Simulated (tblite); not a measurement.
# C$_{5}$H$_{4}$F$_{6}$O$_{2}$: geometry relaxation (part 1 of 2)

- system: C$_{5}$H$_{4}$F$_{6}$O$_{2}$ (MeOCOCH(CF3)2)
- method: GFN2-xTB geometry optimisation, gas phase (tblite 0.8.0)

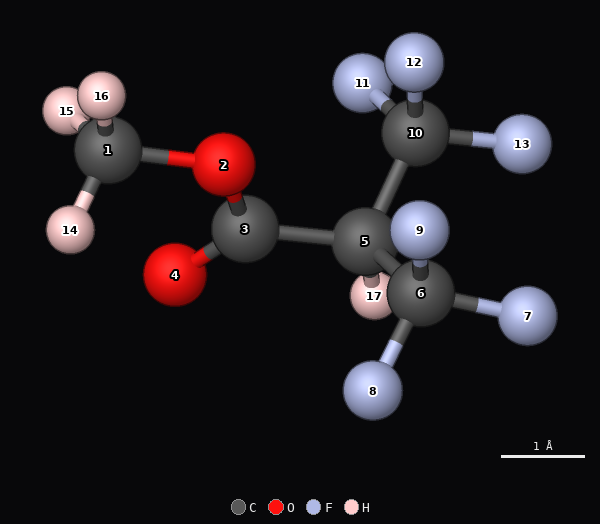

The input geometry (ball-and-stick view, seen at a tilt; atoms are numbered from 1 in the order of the input).

**Input file**
```
{"job": {"kind": "relax", "xc": "GFN2-xTB", "basis": "xTB"}, "charge": 0, "multiplicity": 1}
C      2.616800     0.219600     0.332900
O      1.180900     0.307000     0.378300
C      0.542400    -0.471100    -0.518500
O      1.097400    -1.190200    -1.338600
C     -0.937900    -0.360900    -0.436900
C     -1.363300     1.033300    -0.702400
F     -2.708400     1.123400    -0.774400
F     -0.886300     1.464800    -1.894100
F     -0.949200     1.914600     0.229700
C     -1.412200    -0.789100     0.895900
F     -0.986600    -2.045300     1.170000
F     -1.006500     0.001500     1.903800
F     -2.764800    -0.828800     0.940500
H      2.981300     0.555800    -0.643200
H      2.940100    -0.795200     0.545500
H      3.014500     0.884400     1.111000
H     -1.362400    -1.016500    -1.205500
```

The first line tells a small driver script what to run in tblite; the rest is the geometry in Å.

Machine: 2 CPU threads, shared host.

Command:
```bash
OMP_NUM_THREADS=2 python <driver script> task.json out
```

**The program's output**
```
step      E/eV     max force
  0   -1341.04030    3.207
  1   -1341.15751    3.233
  2   -1341.21067    1.324
  3   -1341.23447    0.571
  4   -1341.25515    0.328
  5   -1341.27407    0.383
  6   -1341.27995    0.207
  7   -1341.28242    0.106
  8   -1341.28387    0.127
  9   -1341.28524    0.136
 10   -1341.28639    0.111
 11   -1341.28752    0.101
 12   -1341.28863    0.108
 13   -1341.28978    0.102
 14   -1341.29075    0.095
 15   -1341.29110    0.083
 16   -1341.29144    0.086
 17   -1341.29158    0.035
 18   -1341.29174    0.060
 19   -1341.29190    0.042
 20   -1341.29196    0.021
 21   -1341.29204    0.037
 22   -1341.29214    0.067
 23   -1341.29229    0.077
 24   -1341.29246    0.052
 25   -1341.29263    0.039
 26   -1341.29278    0.044
 27   -1341.29290    0.060
 28   -1341.29299    0.043
 29   -1341.29304    0.015
```

**Trajectory as extended XYZ (Å, eV, eV/Å), 24 frames, from step=0 to step=29**
```
17
Properties=species:S:1:pos:R:3:forces:R:3 step=0 energy=-1341.04030
C     2.6168    0.2196    0.3329   -0.0560   0.5040   0.2510
O     1.1809    0.3070    0.3783   -0.0310  -0.8360  -0.8460
C     0.5424   -0.4711   -0.5185    2.9980  -0.7080  -0.8950
O     1.0974   -1.1902   -1.3386   -0.7930   1.2050   1.4370
C    -0.9379   -0.3609   -0.4369   -0.2210  -0.4180  -0.6460
C    -1.3633    1.0333   -0.7024   -0.5980   1.7300  -0.4510
F    -2.7084    1.1234   -0.7744    0.5060   0.2050  -0.0150
F    -0.8863    1.4648   -1.8941   -0.2200  -0.0680   0.5310
F    -0.9492    1.9146    0.2297   -0.2920  -0.3250  -0.6010
C    -1.4122   -0.7891    0.8959   -0.8450  -0.7490   1.6100
F    -0.9866   -2.0453    1.1700   -0.1890   0.5380   0.0540
F    -1.0065    0.0015    1.9038   -0.2200  -0.5090  -0.3480
F    -2.7648   -0.8288    0.9405    0.5530  -0.0660   0.1930
H     2.9813    0.5558   -0.6432   -0.0830  -0.1970   0.0840
H     2.9401   -0.7952    0.5455   -0.0250  -0.1500  -0.1590
H     3.0145    0.8844    1.1110   -0.3540  -0.1080  -0.1780
H    -1.3624   -1.0165   -1.2055   -0.1290  -0.0480  -0.0220
17
Properties=species:S:1:pos:R:3:forces:R:3 step=1 energy=-1341.15751
C     2.6160    0.2268    0.3365    0.0070  -0.0010   0.0410
O     1.1805    0.2951    0.3662    0.3360  -0.2570  -0.2260
C     0.5852   -0.4812   -0.5312   -0.9460   1.7550   1.9000
O     1.0860   -1.1730   -1.3180    1.7220  -1.8360  -2.0290
C    -0.9410   -0.3668   -0.4461    0.1910   0.2310   0.2440
C    -1.3719    1.0580   -0.7088   -0.0880   0.0020  -0.1180
F    -2.7012    1.1263   -0.7746   -0.1420   0.3610  -0.0760
F    -0.8894    1.4638   -1.8865   -0.0320   0.2570  -0.0690
F    -0.9533    1.9100    0.2211   -0.1140   0.1710  -0.1610
C    -1.4243   -0.7998    0.9189   -0.1310  -0.1320  -0.0620
F    -0.9893   -2.0376    1.1707   -0.0400  -0.0960   0.2840
F    -1.0097   -0.0057    1.8988   -0.0790  -0.1820   0.1600
F    -2.7569   -0.8298    0.9432   -0.1550  -0.1310   0.3250
H     2.9801    0.5529   -0.6420   -0.0360  -0.1300   0.0680
H     2.9398   -0.7974    0.5432   -0.0370   0.0630  -0.1480
H     3.0095    0.8828    1.1085   -0.2610   0.0840   0.0370
H    -1.3642   -1.0172   -1.2058   -0.1910  -0.1610  -0.1710
17
Properties=species:S:1:pos:R:3:forces:R:3 step=2 energy=-1341.21067
C     2.6159    0.2287    0.3378    0.0810  -0.1490  -0.0510
O     1.1837    0.2895    0.3609    0.4660   0.2090   0.2860
C     0.5867   -0.4663   -0.5156    0.2090  -0.8290  -1.0110
O     1.1003   -1.1868   -1.3330    0.1040   0.3400   0.4270
C    -0.9399   -0.3661   -0.4461    0.1350   0.2130   0.2500
C    -1.3749    1.0644   -0.7116   -0.0070  -0.3180  -0.0740
F    -2.7008    1.1306   -0.7754   -0.2690   0.3580  -0.0870
F    -0.8906    1.4661   -1.8852    0.0020   0.3070  -0.1930
F    -0.9555    1.9105    0.2173   -0.0530   0.2980  -0.0240
C    -1.4287   -0.8039    0.9242    0.0260  -0.0180  -0.3460
F    -0.9904   -2.0366    1.1738   -0.0160  -0.2210   0.3070
F    -1.0113   -0.0094    1.8991   -0.0380  -0.0870   0.2730
F    -2.7564   -0.8313    0.9472   -0.3050  -0.1370   0.3180
H     2.9795    0.5509   -0.6410   -0.0120  -0.1100   0.0370
H     2.9393   -0.7973    0.5411   -0.0240   0.0830  -0.1410
H     3.0056    0.8832    1.1082   -0.2250   0.1450   0.1120
H    -1.3666   -1.0190   -1.2076   -0.0760  -0.0830  -0.0860
17
Properties=species:S:1:pos:R:3:forces:R:3 step=3 energy=-1341.23447
C     2.6168    0.2268    0.3373    0.1140  -0.0070   0.0210
O     1.1898    0.2916    0.3639    0.1050  -0.1050  -0.0860
C     0.5863   -0.4719   -0.5230    0.3650  -0.2710  -0.3450
O     1.1054   -1.1871   -1.3328    0.1760   0.1380   0.1890
C    -0.9379   -0.3630   -0.4425    0.0230  -0.0630  -0.0830
C    -1.3751    1.0602   -0.7126   -0.0580   0.0770  -0.0640
F    -2.7043    1.1355   -0.7766   -0.0920   0.2810  -0.0810
F    -0.8906    1.4703   -1.8878   -0.0480   0.2000  -0.0620
F    -0.9563    1.9144    0.2168   -0.0990   0.1620  -0.1320
C    -1.4285   -0.8042    0.9196   -0.0510  -0.0680   0.0570
F    -0.9906   -2.0395    1.1779   -0.0590  -0.0760   0.2120
F    -1.0118   -0.0107    1.9027   -0.0860  -0.1680   0.1250
F    -2.7604   -0.8332    0.9515   -0.1080  -0.1230   0.2470
H     2.9793    0.5494   -0.6405    0.0190  -0.0890   0.0020
H     2.9390   -0.7962    0.5392    0.0210  -0.0100  -0.1070
H     3.0025    0.8851    1.1096   -0.2060   0.0900   0.0590
H    -1.3679   -1.0203   -1.2089   -0.0150   0.0330   0.0480
17
Properties=species:S:1:pos:R:3:forces:R:3 step=4 energy=-1341.25515
C     2.6198    0.2261    0.3378    0.0970   0.0400   0.0280
O     1.1964    0.2889    0.3623   -0.1070  -0.1680  -0.1800
C     0.5945   -0.4769   -0.5303    0.1230   0.1030   0.1210
O     1.1161   -1.1882   -1.3327    0.2870  -0.1130  -0.1130
C    -0.9360   -0.3624   -0.4423   -0.0260  -0.1230  -0.1540
C    -1.3772    1.0614   -0.7154   -0.0480   0.1900  -0.0460
F    -2.7082    1.1456   -0.7792    0.0140   0.1900  -0.0770
F    -0.8919    1.4776   -1.8902   -0.0690   0.1160  -0.0100
F    -0.9595    1.9203    0.2126   -0.0940   0.0940  -0.1350
C    -1.4307   -0.8069    0.9198   -0.0420  -0.0680   0.1860
F    -0.9923   -2.0425    1.1857   -0.0770  -0.0170   0.1240
F    -1.0145   -0.0161    1.9076   -0.0870  -0.1550   0.0560
F    -2.7649   -0.8373    0.9604    0.0140  -0.1050   0.1600
H     2.9794    0.5461   -0.6398    0.0710  -0.0440  -0.0410
H     2.9391   -0.7957    0.5353    0.0810  -0.0780  -0.0530
H     2.9952    0.8883    1.1116   -0.1490   0.0670   0.0500
H    -1.3696   -1.0208   -1.2091    0.0130   0.0690   0.0840
17
Properties=species:S:1:pos:R:3:forces:R:3 step=5 energy=-1341.27407
C     2.6253    0.2259    0.3388    0.0310   0.0360   0.0120
O     1.2037    0.2829    0.3575   -0.2430  -0.1330  -0.1700
C     0.6070   -0.4823   -0.5386   -0.1040   0.2160   0.2990
O     1.1359   -1.1918   -1.3349    0.2020  -0.1670  -0.1970
C    -0.9337   -0.3630   -0.4438   -0.0710  -0.0850  -0.1000
C    -1.3812    1.0665   -0.7202   -0.0020   0.1800  -0.0160
F    -2.7129    1.1626   -0.7843    0.0910   0.0610  -0.0690
F    -0.8951    1.4895   -1.8935   -0.0700   0.0200   0.0060
F    -0.9655    1.9299    0.2046   -0.0530   0.0420  -0.0760
C    -1.4346   -0.8123    0.9235    0.0070  -0.0410   0.1840
F    -0.9962   -2.0469    1.1984   -0.0700   0.0020   0.0140
F    -1.0196   -0.0261    1.9152   -0.0540  -0.0740   0.0210
F    -2.7703   -0.8449    0.9753    0.1090  -0.0760   0.0370
H     2.9812    0.5409   -0.6399    0.1300   0.0200  -0.0700
H     2.9411   -0.7968    0.5290    0.1410  -0.1020   0.0180
H     2.9826    0.8939    1.1154   -0.0670   0.0340   0.0360
H    -1.3719   -1.0207   -1.2084    0.0220   0.0650   0.0710
17
Properties=species:S:1:pos:R:3:forces:R:3 step=6 energy=-1341.27995
C     2.6278    0.2260    0.3392   -0.0200   0.0020  -0.0140
O     1.2040    0.2792    0.3539   -0.1550  -0.0530  -0.0800
C     0.6114   -0.4843   -0.5410   -0.1310   0.0750   0.1420
O     1.1462   -1.1940   -1.3366    0.0490  -0.0620  -0.0840
C    -0.9338   -0.3638   -0.4450   -0.0580  -0.0170  -0.0140
C    -1.3828    1.0706   -0.7227    0.0230   0.0930  -0.0030
F    -2.7138    1.1710   -0.7876    0.0750   0.0110  -0.0610
F    -0.8975    1.4952   -1.8952   -0.0460  -0.0080  -0.0140
F    -0.9688    1.9351    0.2003   -0.0170   0.0420  -0.0230
C    -1.4360   -0.8153    0.9270    0.0310  -0.0180   0.0960
F    -0.9988   -2.0491    1.2043   -0.0430  -0.0200  -0.0220
F    -1.0224   -0.0312    1.9192   -0.0190  -0.0150   0.0350
F    -2.7713   -0.8494    0.9824    0.0940  -0.0580  -0.0090
H     2.9840    0.5389   -0.6409    0.1250   0.0330  -0.0360
H     2.9442   -0.7986    0.5266    0.1340  -0.0490   0.0370
H     2.9761    0.8969    1.1177   -0.0420   0.0090   0.0170
H    -1.3727   -1.0200   -1.2075    0.0010   0.0350   0.0330
17
Properties=species:S:1:pos:R:3:forces:R:3 step=7 energy=-1341.28242
C     2.6284    0.2258    0.3390   -0.0360  -0.0200  -0.0260
O     1.2020    0.2771    0.3515   -0.0340   0.0010  -0.0080
C     0.6114   -0.4856   -0.5414   -0.0930  -0.0370  -0.0060
O     1.1505   -1.1948   -1.3375   -0.0610   0.0140   0.0060
C    -0.9347   -0.3640   -0.4453   -0.0280   0.0290   0.0410
C    -1.3830    1.0735   -0.7238    0.0280   0.0200   0.0010
F    -2.7131    1.1748   -0.7901    0.0350  -0.0040  -0.0500
F    -0.8992    1.4976   -1.8964   -0.0160  -0.0120  -0.0310
F    -0.9704    1.9383    0.1982    0.0060   0.0480   0.0040
C    -1.4359   -0.8168    0.9296    0.0350  -0.0040   0.0210
F    -1.0006   -2.0506    1.2064   -0.0120  -0.0370  -0.0270
F    -1.0239   -0.0335    1.9218    0.0050   0.0100   0.0490
F    -2.7703   -0.8524    0.9852    0.0470  -0.0440  -0.0190
H     2.9874    0.5387   -0.6419    0.0930   0.0260   0.0110
H     2.9479   -0.7999    0.5262    0.0990   0.0140   0.0340
H     2.9725    0.8983    1.1190   -0.0440  -0.0130  -0.0060
H    -1.3732   -1.0192   -1.2067   -0.0240   0.0110   0.0050
17
Properties=species:S:1:pos:R:3:forces:R:3 step=8 energy=-1341.28387
C     2.6280    0.2253    0.3384   -0.0250  -0.0240  -0.0240
O     1.2000    0.2761    0.3501    0.0460   0.0170   0.0230
C     0.6093   -0.4867   -0.5415   -0.0360  -0.0710  -0.0710
O     1.1511   -1.1950   -1.3378   -0.1150   0.0360   0.0390
C    -0.9358   -0.3637   -0.4448   -0.0050   0.0420   0.0540
C    -1.3824    1.0753   -0.7242    0.0210  -0.0150   0.0010
F    -2.7119    1.1764   -0.7924    0.0030  -0.0050  -0.0370
F    -0.9004    1.4983   -1.8975    0.0090  -0.0130  -0.0330
F    -0.9710    1.9407    0.1973    0.0150   0.0460   0.0060
C    -1.4351   -0.8175    0.9315    0.0250   0.0010  -0.0140
F    -1.0018   -2.0521    1.2068    0.0140  -0.0360  -0.0230
F    -1.0245   -0.0344    1.9240    0.0160   0.0070   0.0470
F    -2.7687   -0.8547    0.9861    0.0060  -0.0310  -0.0140
H     2.9910    0.5391   -0.6421    0.0570   0.0130   0.0440
H     2.9518   -0.8004    0.5268    0.0620   0.0540   0.0240
H     2.9700    0.8987    1.1195   -0.0510  -0.0240  -0.0200
H    -1.3738   -1.0185   -1.2060   -0.0410   0.0040  -0.0020
17
Properties=species:S:1:pos:R:3:forces:R:3 step=9 energy=-1341.28524
C     2.6272    0.2246    0.3374    0.0000  -0.0150  -0.0120
O     1.1985    0.2752    0.3489    0.0910   0.0100   0.0280
C     0.6061   -0.4881   -0.5415    0.0250  -0.0520  -0.0780
O     1.1494   -1.1950   -1.3381   -0.1310   0.0190   0.0300
C    -0.9372   -0.3629   -0.4436    0.0120   0.0370   0.0420
C    -1.3814    1.0771   -0.7244    0.0050  -0.0260  -0.0020
F    -2.7105    1.1775   -0.7952   -0.0220  -0.0010  -0.0190
F    -0.9013    1.4985   -1.8991    0.0330  -0.0160  -0.0210
F    -0.9712    1.9437    0.1965    0.0170   0.0330  -0.0070
C    -1.4338   -0.8181    0.9332    0.0040   0.0000  -0.0270
F    -1.0025   -2.0540    1.2063    0.0390  -0.0190  -0.0180
F    -1.0246   -0.0351    1.9267    0.0180  -0.0120   0.0310
F    -2.7668   -0.8574    0.9863   -0.0280  -0.0170  -0.0030
H     2.9957    0.5400   -0.6415    0.0190   0.0020   0.0600
H     2.9568   -0.7998    0.5280    0.0220   0.0710   0.0120
H     2.9667    0.8985    1.1194   -0.0520  -0.0230  -0.0230
H    -1.3751   -1.0175   -1.2052   -0.0500   0.0090   0.0070
17
Properties=species:S:1:pos:R:3:forces:R:3 step=11 energy=-1341.28752
C     2.6264    0.2230    0.3355    0.0470   0.0180   0.0220
O     1.1995    0.2730    0.3470    0.0440  -0.0290  -0.0140
C     0.6018   -0.4899   -0.5424    0.0480   0.0380   0.0070
O     1.1406   -1.1966   -1.3398   -0.0650  -0.0590  -0.0510
C    -0.9390   -0.3602   -0.4402    0.0070   0.0060  -0.0060
C    -1.3799    1.0797   -0.7251   -0.0220  -0.0010  -0.0090
F    -2.7090    1.1792   -0.8009   -0.0240   0.0080   0.0090
F    -0.9008    1.4974   -1.9024    0.0530  -0.0280   0.0160
F    -0.9709    1.9502    0.1941    0.0020  -0.0020  -0.0410
C    -1.4317   -0.8193    0.9358   -0.0280  -0.0060  -0.0060
F    -1.0013   -2.0574    1.2042    0.0550   0.0280  -0.0180
F    -1.0242   -0.0377    1.9325    0.0040  -0.0520  -0.0110
F    -2.7649   -0.8628    0.9868   -0.0350   0.0040   0.0180
H     3.0046    0.5417   -0.6377   -0.0170   0.0040   0.0150
H     2.9665   -0.7956    0.5309   -0.0140   0.0130   0.0050
H     2.9584    0.8972    1.1185   -0.0180   0.0220   0.0220
H    -1.3801   -1.0147   -1.2026   -0.0350   0.0350   0.0410
17
Properties=species:S:1:pos:R:3:forces:R:3 step=12 energy=-1341.28863
C     2.6273    0.2227    0.3350    0.0520   0.0300   0.0340
O     1.2017    0.2711    0.3458   -0.0080  -0.0410  -0.0370
C     0.6010   -0.4903   -0.5432    0.0190   0.0520   0.0360
O     1.1342   -1.1989   -1.3418   -0.0180  -0.0750  -0.0750
C    -0.9397   -0.3584   -0.4384   -0.0070  -0.0040  -0.0180
C    -1.3797    1.0810   -0.7258   -0.0240   0.0120  -0.0080
F    -2.7090    1.1806   -0.8037   -0.0110   0.0110   0.0150
F    -0.8991    1.4963   -1.9038    0.0480  -0.0330   0.0270
F    -0.9707    1.9537    0.1916   -0.0060  -0.0130  -0.0430
C    -1.4315   -0.8202    0.9369   -0.0290  -0.0050   0.0050
F    -0.9992   -2.0586    1.2028    0.0470   0.0400  -0.0230
F    -1.0239   -0.0406    1.9354   -0.0060  -0.0530  -0.0210
F    -2.7650   -0.8657    0.9876   -0.0170   0.0080   0.0230
H     3.0088    0.5427   -0.6351   -0.0180   0.0140  -0.0220
H     2.9713   -0.7929    0.5324   -0.0140  -0.0320   0.0080
H     2.9533    0.8972    1.1186    0.0110   0.0500   0.0520
H    -1.3839   -1.0124   -1.2003   -0.0190   0.0400   0.0470
```

The GFN2-xTB geometry optimisation behind this (17 atoms in its input) needed 0.17 s on 2 threads of Arm Neoverse V2, with a peak memory of 0.18 GiB. The machine was shared with other jobs, which can slow a run.
